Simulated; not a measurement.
# BP monolayer under uniaxial strain along the armchair direction, normal to a, with the width clamped, part 2 of 2

Aim: how do the optical modes of BP monolayer shift and split under this strain?

DFT LDA, scalar-relativistic, plane waves, PAW; PAW set soft_1.

So far: Set-up; Relaxation.

## (3) Tight relaxation

Phonons need small forces and stress, so the relaxation is finished with tight tolerances on 12×12×1 k points.

File input.yaml:

```yaml
crystal:
  lattice:
    - [3.1791878035, 0.0, 0.0]
    - [-1.5895939017, 2.7532574012, 0.0]
    - [0.0, 0.0, 23.8]
  atoms:
    - { symbol: B, position: [0.3333333333, 0.6666666667, 0.4201680672] }
    - { symbol: P, position: [0.6666666667, 0.3333333333, 0.4201680672] }
  periodic: [true, true, false]
kpoints:
  mp_grid: { grid: [12, 12, 1] }
hamiltonian:
  xc: lda
  pseudopotentials: { kind: paw, paw: { folder: soft_1 }, xc_functional: pbe }
scf:
  occupations: { method: fixed }
output:
  forces: true
  stress: true
  eigenvalues: true
  write_density: true
  write_potential: true
  elf: true
  volumetric_format: npy
relax:
  adjacent_minimum: "off"
  f_tol: 0.001
  max_steps: 60
  cell: { stress_2d_tol: 0.002 }
```

Launch:

```console
> dft run input.yaml --threads 4 --pin off --max-ram 16384MiB --backend cpu --events-out ev --progress --plain --runs-dir out
```

Numbers of over 12 decimals in the logs are rounded to 6 here.

The log of the run:

```text
[...]
Crystal: 2 atoms, lattice volume = 208.324 Å³
Basis set: ecut = 420 eV, 4075 PW (Γ)
Bands: 8, of which v1, the nominal top of the filled ones, is band 4 counted from 1 (3 counted from 0)
Symmetry: 12 space group operations
[...]
k-points: 19 of 144 (time reversal used)
[...]
° read free of the cell's end (the report's vacuum.weakly_bound_levels)
--- Relaxed structure (3 steps of the walk, 3 accepted, 1 SCFs on fresh bases) ---
[...]
cell:  # Å, volume = 208.3095 Å³
    - [3.179075, -2.8866431331479794e-11, 0.0]
    - [-1.589538, 2.753160, 0.0]
    - [0.0, 0.0, 23.8]
  atoms:
    - { symbol: B, position: [0.333333, 0.666667, 0.420168] }
    - { symbol: P, position: [0.666667, 0.333333, 0.420168] }
[key lines of the parts left out:]
SCF converged after 8 iterations
Free energy (F): -875.586355 eV
Fermi energy:    -5.265230 eV
P = ½ c Tr σ = 0.0000 N/m
```

Run time: 5.2 s. Hardware: 4 threads of Arm Neoverse V1, shared host; peak memory 0.43 GiB; 19 s of CPU time.

Little changed from the start: no atom moved by 0.005 Å and no cell edge by 0.1 %.

Numbers from this step:

```yaml
gap_on_the_k_mesh: 0.8041 eV
area_per_atom: 4.376 Å²
```

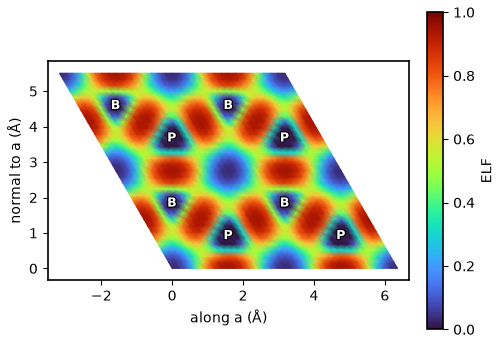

ELF in the ab plane at fractional z = 0.420, with atoms of B and P within 0.2 Å of it. It is the smooth field of the valence electrons, not physical close to the nuclei.

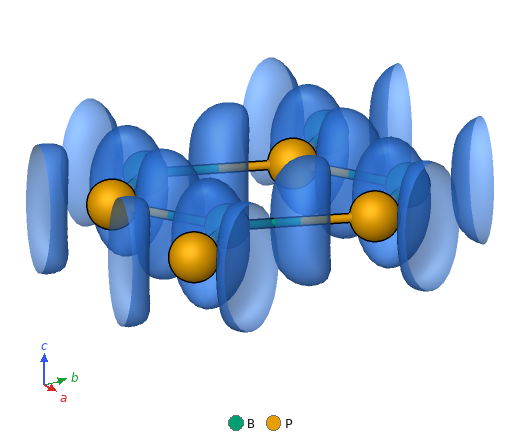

Surface of ELF = 0.85. 2×2×1 cells are drawn.

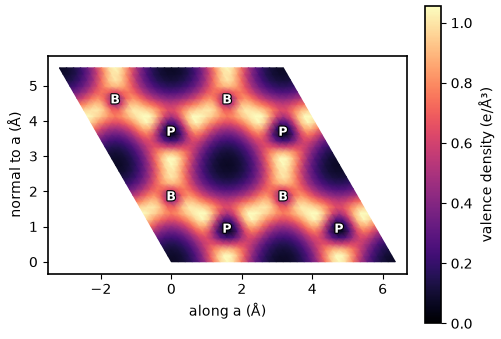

Valence density in the ab plane at fractional z = 0.420, with atoms of B and P within 0.2 Å of it. It is the smooth field of the valence electrons, not physical close to the nuclei.

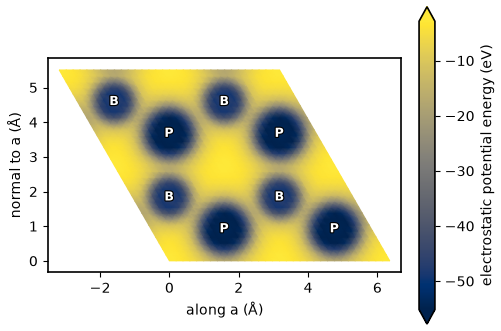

Electrostatic potential energy in the ab plane at fractional z = 0.420, with atoms of B and P within 0.2 Å of it. With pseudopotentials it is smooth inside the atoms' cores, unlike the true potential.

The forces vanish by symmetry, within the tolerances set.

## (4) Zone-centre response at rest

The force constants come from the linear response of the density to a displacement.

The modes at rest are the reference of the series.

input.yaml, the sections that differ from step 3:

```yaml
crystal:
  lattice:
    - [3.1790750675, 0.0, 0.0]
    - [-1.5895375337, 2.753159769, 0.0]
    - [0.0, 0.0, 23.8]
  atoms:
    - { symbol: B, position: [0.3333333333, 0.6666666667, 0.4201680672] }
    - { symbol: P, position: [0.6666666667, 0.3333333333, 0.4201680672] }
  periodic: [true, true, false]
output:
  eigenvalues: true
phonons:
  method: dfpt
# kpoints, hamiltonian, scf: as in step 3
# relax: removed
```

The log of the run:

```text
Warning: crystal.symmetry: narrowed to the stabiliser of the run's FFT grids — unitary ops 12 → 6. A phonons.method: dfpt run fills in the rows of the dynamical matrix that it does not solve by its symmetry operations, which is exact only for operations that map its FFT grids onto themselves: filled in by any other, the frequencies could depend on the order in which like atoms are typed, or, by more than the grids' own error, on where the crystal sits among the grids' points. Excluded: 6 operations. The run can therefore solve more perturbations, solve them on more k-points, or both, and cost more. [rest of the remark cut]
[...]
Crystal: 2 atoms, lattice volume = 208.310 Å³
Basis set: ecut = 420 eV, 4075 PW (Γ), exchange–correlation on 48×48×320 points (8 copies of the dense FFT grid, shifted against one another)
Bands: 8, of which v1, the nominal top of the filled ones, is band 4 counted from 1 (3 counted from 0)
Symmetry: 12 space group operations
k-points: 43 of 144 (irreducible under 2 space group operations, time reversal used)
[...]
SCF iter   1: F=—  HF=-876.565697 eV  |F-HF|=—  |Δ(HF+E_count)|=         —  Δρ=3.30e-2  dr2=2.80e0  ethr=3.10e-3  ⟨swp⟩=8.0  Hψ=3260  notcnv=0  defer=78
[...]
SCF iter  10: F=-875.586330 eV  HF=-875.586330 eV  |F-HF|=7.96e-12  |Δ(HF+E_count)|=  1.02e-11  Δρ=7.95e-8  dr2=1.47e-11  ethr=1.25e-12  ⟨swp⟩=8.0  Hψ=1644  notcnv=0
SCF 1 converged in 10 iterations: F = -875.586330 eV  dr2 = 1.47e-11
[...]
DFPT response loops at Γ: preconditioner auto → none (the input reference at scf.mixing.eps_inf says where Resta's filter doesn't serve); β = 0.50; Broyden in place of MSR1
SCF converged after 10 iterations
Free energy (F): -875.586330 eV
[...]
Internal energy: -875.586330 eV  (E = F + TS)
E sigma→0 (E₀):  -875.586330 eV
Fermi energy:    -5.265257 eV
[...]
--- Band table (eV; the first three rows and the last of 43) ---
[...]
° read free of the cell's end (the report's vacuum.weakly_bound_levels)
--- Phonons (Γ-DFPT): 4 representative perturbations + reference, on 43 of 144 k-points (Σ response iterations 15) ---
  ASR residual: 1.404e-4 → 0.000e0 eV/Å²; symmetrization residual: 8.516e-7 eV/Å²
  The last average, over the group as it would stand without the narrowing to the FFT grids, took up to 1.421e-14 eV/Å² of the zone centre's force constants
  ASR residual per site (eV/Å²): 1.40e-4 7.89e-5
  Γ frequencies (cm⁻¹): 0.00 0.00 0.00 317.12 981.01 981.01
  non-analytic LO–TO correction: not included (Born effective charges unavailable; polar crystals: no LO–TO splitting at Γ)
```

Run time: 8.8 s. Hardware: 4 threads; peak memory 0.55 GiB.

This step gave:

| Property | Result |
| --- | --- |
| sum-rule residual before enforcement | 1.40e-4 eV/Å² |
| point group | -6m2 |
| highest optical mode at the zone centre (no LO-TO term) | 981.0 cm⁻¹ |
| lowest optical zone-centre mode | 317.1 cm⁻¹ |

Without the LO-TO term. Patterns of degenerate modes are one choice out of their space. The modes at Γ (shares of kinetic energy by element, %):

```
mode  frequency (cm⁻¹)  symmetry  B %  P %
   1               0.0  acoustic   26   74
   2               0.0  acoustic   26   74
   3               0.0  acoustic   26   74
   4             317.1      A2''   74   26
   5             981.0        E'   74   26
   6             981.0        E'   74   26
```

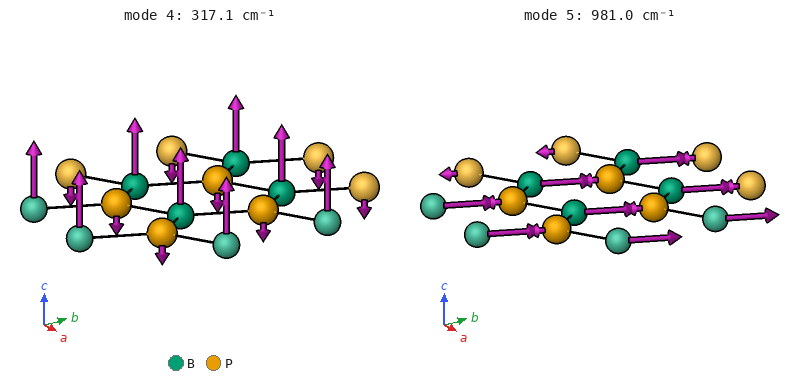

Displacement patterns of modes 4 and 5 at Γ; arrows are exaggerated. 2×2×1 cells are drawn. Some periodic images of atoms are drawn too.

Before it was imposed, the acoustic sum rule was missed by 1.4e-4 eV/Å². Small misses are needed for a sound result but don't prove that mesh and cutoff are converged. The lowest optical mode is real, 317 cm⁻¹.

## (5) A member of the series: uniaxial strain of +5 % along the armchair direction, normal to a, with the width clamped

The cell takes a uniaxial strain of +5 % along the armchair direction, normal to a, with the width clamped. The cell is held, and the atoms relax in it.

input.yaml, the sections that differ from step 4:

```yaml
crystal:
  lattice:
    - [3.1790750675, 0.0, 0.0]
    - [-1.5895375337, 2.8908177575, 0.0]
    - [0.0, 0.0, 23.8]
  atoms:
    - { symbol: B, position: [0.3346854893, 0.6693709786, 0.4201680672] }
    - { symbol: P, position: [0.6653145107, 0.3306290214, 0.4201680672] }
  periodic: [true, true, false]
scf:
  occupations: { method: gaussian, width: 0.02 }
output:
  forces: true
  stress: true
  eigenvalues: true
relax:
  adjacent_minimum: "off"
  f_tol: 0.001
  max_steps: 60
# kpoints, hamiltonian: as in step 4
# phonons: removed
```

The log of the run:

```text
[...]
--- Relaxed structure (5 steps of the walk, 5 accepted, 0 SCFs on fresh bases) ---
  F+E_penalty+E_count = -875.49043529 eV   max|allowed force component| = 5.796e-5 eV/Å
  cell:  # Å, volume = 218.7250 Å³
    - [3.1790750675, -2.7492867484928722e-11, 0.0]
    - [-1.589537533725, 2.890818, 0.0]
    - [0.0, 0.0, 23.8]
  atoms:
    - { symbol: B, position: [0.334892, 0.669783, 0.420168] }
    - { symbol: P, position: [0.665108, 0.330217, 0.420168] }
[key lines of the parts left out:]
SCF converged after 2 iterations
Free energy (F): -875.490435 eV
Fermi energy:    -4.939895 eV
P = ½ c Tr σ = -4.2276 N/m
```

Wall time 11 s (4 threads); peak memory 0.53 GiB.

Hardly anything moved in the relaxation; the energy changed by under 0.2 meV an atom.

This step gave:

* gap on the k-mesh: 0.9177 eV
* area per atom: 4.595 Å²

The largest force component left is 0.060 meV/Å.

## (6) Modes of this member: uniaxial strain of +5 % along the armchair direction, normal to a, with the width clamped

The zone-centre modes follow for uniaxial strain of +5 % along the armchair direction, normal to a, with the width clamped.

input.yaml, the sections that differ from step 5:

```yaml
crystal:
  lattice:
    - [3.1790750675, 0.0, 0.0]
    - [-1.5895375337, 2.8908177575, 0.0]
    - [0.0, 0.0, 23.8]
  atoms:
    - { symbol: B, position: [0.3348915259, 0.6697830519, 0.4201680672] }
    - { symbol: P, position: [0.6651084741, 0.3302169481, 0.4201680672] }
  periodic: [true, true, false]
scf:
  occupations: { method: fixed }
output:
  eigenvalues: true
phonons:
  method: dfpt
# kpoints, hamiltonian: as in step 5
# relax: removed
```

The log of the run:

```text
[...]
Crystal: 2 atoms, lattice volume = 218.725 Å³
Basis set: ecut = 420 eV, 4335 PW (Γ), exchange–correlation on 48×48×320 points (8 copies of the dense FFT grid, shifted against one another)
Bands: 8, of which v1, the nominal top of the filled ones, is band 4 counted from 1 (3 counted from 0)
Symmetry: 4 space group operations
k-points: 43 of 144 (irreducible under 2 space group operations, time reversal used)
[...]
SCF iter   1: F=—  HF=-876.248120 eV  |F-HF|=—  |Δ(HF+E_count)|=         —  Δρ=2.86e-2  dr2=2.16e0  ethr=3.10e-3  ⟨swp⟩=7.9  Hψ=3208  notcnv=0  defer=81
[...]
SCF iter  10: F=-875.490410 eV  HF=-875.490410 eV  |F-HF|=1.21e-11  |Δ(HF+E_count)|=  1.13e-11  Δρ=7.56e-8  dr2=1.60e-11  ethr=1.25e-12  ⟨swp⟩=7.6  Hψ=1584  notcnv=0
SCF 1 converged in 10 iterations: F = -875.490410 eV  dr2 = 1.60e-11
[...]
SCF converged after 10 iterations
Free energy (F): -875.490410 eV
[...]
Internal energy: -875.490410 eV  (E = F + TS)
E sigma→0 (E₀):  -875.490410 eV
Fermi energy:    -5.398769 eV
[...]
--- Band table (eV; the first three rows and the last of 43) ---
[...]
° read free of the cell's end (the report's vacuum.weakly_bound_levels)
[...]
ASR residual: 1.642e-4 → 0.000e0 eV/Å²; symmetrization residual: 1.241e-6 eV/Å²
[...]
ASR residual per site (eV/Å²): 1.64e-4 8.91e-5
  Γ frequencies (cm⁻¹): 0.00 0.00 0.00 334.71 875.51 909.22
[...]
```

Elapsed: 11 s, on 4 threads; peak memory 0.55 GiB; 42 s of CPU time.

Numbers from this step:

```yaml
sum_rule_residual_before_enforcement: 1.64e-4 eV/Å²
point_group: mm2
highest_optical_mode_at_the_zone_centre_no_lo_to_term: 909.2 cm⁻¹
lowest_optical_zone_centre_mode: 334.7 cm⁻¹
```

Without the LO-TO term. Patterns of degenerate modes are one choice out of their space. Modes at Γ, with each element's share of the kinetic energy:

```csv
mode,frequency (cm⁻¹),symmetry,B %,P %
1,0.0,acoustic,26,74
2,0.0,acoustic,26,74
3,0.0,acoustic,26,74
4,334.7,B1,74,26
5,875.5,A1,74,26
6,909.2,B2,74,26
```

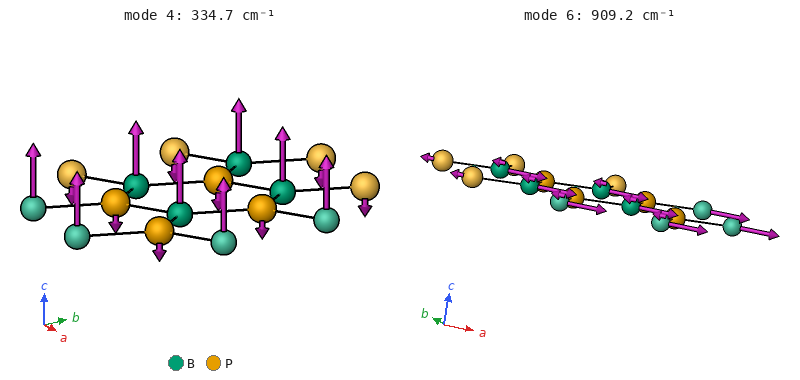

Displacement patterns of modes 4 and 6 at Γ; arrows are exaggerated. 2×2×1 cells are drawn. Some periodic images of atoms are drawn too.

The lowest optical mode is real, 335 cm⁻¹, and the highest lies at 909.2 cm⁻¹.

Between step 4 and this run (strain 5 %) the value for the highest optical mode at the zone centre (no LO-TO term) moves from 981 cm⁻¹ to 909 cm⁻¹ (-7 %).

## (7) A member of the series: uniaxial strain of -3 % along the armchair direction, normal to a, with the width clamped

The cell takes a uniaxial strain of -3 % along the armchair direction, normal to a, with the width clamped. The cell is held, and the atoms relax in it.

input.yaml, the sections that differ from step 6:

```yaml
crystal:
  lattice:
    - [3.1790750675, 0.0, 0.0]
    - [-1.5895375337, 2.6705649759, 0.0]
    - [0.0, 0.0, 23.8]
  atoms:
    - { symbol: B, position: [0.3323556851, 0.6647113703, 0.4201680672] }
    - { symbol: P, position: [0.6676443149, 0.3352886297, 0.4201680672] }
  periodic: [true, true, false]
scf:
  occupations: { method: gaussian, width: 0.02 }
output:
  forces: true
  stress: true
  eigenvalues: true
relax:
  adjacent_minimum: "off"
  f_tol: 0.001
  max_steps: 60
# kpoints, hamiltonian: as in step 6
# phonons: removed
```

The log of the run:

```text
[...]
Crystal: 2 atoms, lattice volume = 202.060 Å³
Basis set: ecut = 420 eV, 3927 PW (Γ)
Bands: 8, of which v1, the nominal top of the filled ones, is band 4 counted from 1 (3 counted from 0)
Symmetry: 4 space group operations
[...]
k-points: 43 of 144 (time reversal used)
[...]
--- Relaxed structure (5 steps of the walk, 5 accepted, 0 SCFs on fresh bases) ---
  F+E_penalty+E_count = -875.54753082 eV   max|allowed force component| = 6.587e-5 eV/Å
  cell:  # Å, volume = 202.0603 Å³
    - [3.1790750675, -2.9760320474225495e-11, 0.0]
    - [-1.589537533725, 2.670565, 0.0]
    - [0.0, 0.0, 23.8]
  atoms:
    - { symbol: B, position: [0.331793, 0.663587, 0.420168] }
    - { symbol: P, position: [0.668207, 0.336413, 0.420168] }
[key lines of the parts left out:]
SCF converged after 3 iterations
Free energy (F): -875.547531 eV
Fermi energy:    -4.807441 eV
P = ½ c Tr σ = 3.1758 N/m
```

The job ended after 11 s (4 threads; peak memory 0.52 GiB; 41 s of CPU time).

Step by step:

| step | energy less that of the first step (eV) | largest force component (eV/Å) |
| --- | --- | --- |
| 1 | 0.0000 | 0.1941 |
| 2 | -0.0004 | 0.1118 |
| 3 | -0.0006 | 0.0035 |
| 4 | -0.0006 | 0.0033 |
| 5 | -0.0006 | 0.0001 |

The run keeps the 4 symmetry operations that it works with, so distortions that break them were not tested.

Numbers from this step:

* gap on the k-mesh: 0.7676 eV
* area per atom: 4.245 Å²

The largest force component left is 0.072 meV/Å.

## (8) Modes of this member: uniaxial strain of -3 % along the armchair direction, normal to a, with the width clamped

The zone-centre modes follow for uniaxial strain of -3 % along the armchair direction, normal to a, with the width clamped.

input.yaml, the sections that differ from step 7:

```yaml
crystal:
  lattice:
    - [3.1790750675, 0.0, 0.0]
    - [-1.5895375337, 2.6705649759, 0.0]
    - [0.0, 0.0, 23.8]
  atoms:
    - { symbol: B, position: [0.3317934801, 0.6635869602, 0.4201680672] }
    - { symbol: P, position: [0.6682065199, 0.3364130398, 0.4201680672] }
  periodic: [true, true, false]
scf:
  occupations: { method: fixed }
output:
  eigenvalues: true
phonons:
  method: dfpt
# kpoints, hamiltonian: as in step 7
# relax: removed
```

The log of the run:

```text
[...]
Crystal: 2 atoms, lattice volume = 202.060 Å³
Basis set: ecut = 420 eV, 3927 PW (Γ), exchange–correlation on 48×48×320 points (8 copies of the dense FFT grid, shifted against one another)
Bands: 8, of which v1, the nominal top of the filled ones, is band 4 counted from 1 (3 counted from 0)
Symmetry: 4 space group operations
[...]
E sigma→0 (E₀):  -875.547505 eV
Fermi energy:    -5.191262 eV
[...]
--- Band table (eV; the first three rows and the last of 43) ---
[...]
° read free of the cell's end (the report's vacuum.weakly_bound_levels)
[...]
ASR residual: 8.449e-5 → 0.000e0 eV/Å²; symmetrization residual: 4.766e-7 eV/Å²
[...]
ASR residual per site (eV/Å²): 8.45e-5 3.82e-5
  Γ frequencies (cm⁻¹): 0.00 0.00 0.00 298.76 1030.25 1043.10
[...]
[key lines of the parts left out:]
SCF converged after 10 iterations
Free energy (F): -875.547505 eV
```

The job ended after 10 s (4 threads; peak memory 0.55 GiB).

This step gave:

```
sum-rule residual before enforcement                    : 8.45e-5 eV/Å²
highest optical mode at the zone centre (no LO-TO term) : 1043 cm⁻¹
lowest optical zone-centre mode                         : 298.8 cm⁻¹
```

Without the LO-TO term. Patterns of degenerate modes are one choice out of their space. The modes at Γ (shares of kinetic energy by element, %):

```
mode  frequency (cm⁻¹)  symmetry  B %  P %
   1               0.0  acoustic   26   74
   2               0.0  acoustic   26   74
   3               0.0  acoustic   26   74
   4             298.8        B1   74   26
   5            1030.2        B2   74   26
   6            1043.1        A1   74   26
```

The lowest optical mode is real, 299 cm⁻¹, and the highest lies at 1043.1 cm⁻¹.

Between step 4 and this run (strain -3 %) the value for the highest optical mode at the zone centre (no LO-TO term) moves from 981 cm⁻¹ to 1043 cm⁻¹ (+6 %).

## (9) The series together

The members are set side by side, also those not shown above.

Energies are extrapolated to zero smearing, and E0 is that at rest; the cell is clamped and the atoms are relaxed. State of the crystal along the series:

| strain (%) | E - E0 (meV/atom) | gap on mesh (eV) |
| --- | --- | --- |
| -3 | 19.41 | 0.7676 |
| -2 | 8.509 | 0.7766 |
| -1 | 2.099 | 0.7889 |
| 0 | 0 | 0.8041 |
| 1 | 2.038 | 0.8221 |
| 2 | 8.034 | 0.8425 |
| 3 | 17.81 | 0.8653 |
| 4 | 31.18 | 0.8904 |
| 5 | 47.96 | 0.9177 |

Optical modes are counted from below at rest and tracked from member to member by their patterns, and modes that stay within 0.3 cm⁻¹ of each other stand once; labels, where given, are those at rest, then, where named, those of the strained cell; the cell is clamped and the atoms are relaxed. Optical modes along the series:

```
strain (%)  optical mode 1 A2'' (cm⁻¹)  optical mode 2 E' to A1 single part (cm⁻¹)  optical mode 3 E' single part (cm⁻¹)
        -3                       298.8                                        1043                                  1030
        -2                       305.6                                        1023                                  1013
        -1                       311.7                                        1002                                 996.9
         0                       317.1                                         981                                   981
         1                       321.9                                         960                                 965.6
         2                         326                                         939                                 950.7
         3                       329.5                                       917.8                                 936.4
         4                       332.4                                       896.6                                 922.5
         5                       334.7                                       875.5                                 909.2
```

Value and slope at zero strain of a cubic (a lower polynomial where under five rows exist) through the rows within 2 % of rest. Slopes at rest:

```csv
mode,frequency (cm⁻¹),shift per percent of strain (cm⁻¹)
optical mode 1 A2'',317.1,5.09
optical mode 2 E' to A1 single part,981,-20.92
optical mode 3 E' single part,981,-15.64
```

## (10) Outcome

| Quantity | Value |
| --- | --- |
| members | 9 |
| highest optical mode at the zone centre (no LO-TO term), at rest | 981.0 cm⁻¹ |
| optical mode 1 A2'', shift per percent | 5.09 cm⁻¹ |
| optical mode 2 E' to A1 single part, shift per percent | -20.92 cm⁻¹ |
| optical mode 3 E' single part, shift per percent | -15.64 cm⁻¹ |

In words: The strain lowers the symmetry: the level at 981.0 cm⁻¹ splits, into 875.5 and 909.2 cm⁻¹ at +5 %. The fastest shift in the table of slopes is -20.9 cm⁻¹ for each percent (optical mode 2 E' to A1 single part). The width is clamped, so the contraction across the strain that a free sheet shows is left out. These are harmonic frequencies at zero temperature: anharmonic shifts, linewidths and thermal expansion are left out. The starting cell was built on a prototype and not taken from a measurement. The PAW files were made for PBE; the program adapts parts of them to the functional of the run, but their partial waves stay those of PBE, an approximation that was not tested in this session. Only the zone centre was solved, so an instability at another wavevector cannot show here. In a sheet the LO-TO splitting vanishes at the zone centre, so no such term is missing here.

[Logs are printed without paths, hosts, clocks, repeated set-up lines and the standing remarks that a program may print on its own settings, such as how far it seeks lower states.]

[Hosts, paths, dates, database ids (printed as entryN), source tags and the programs' standing remarks are cut or masked in the printed files.]
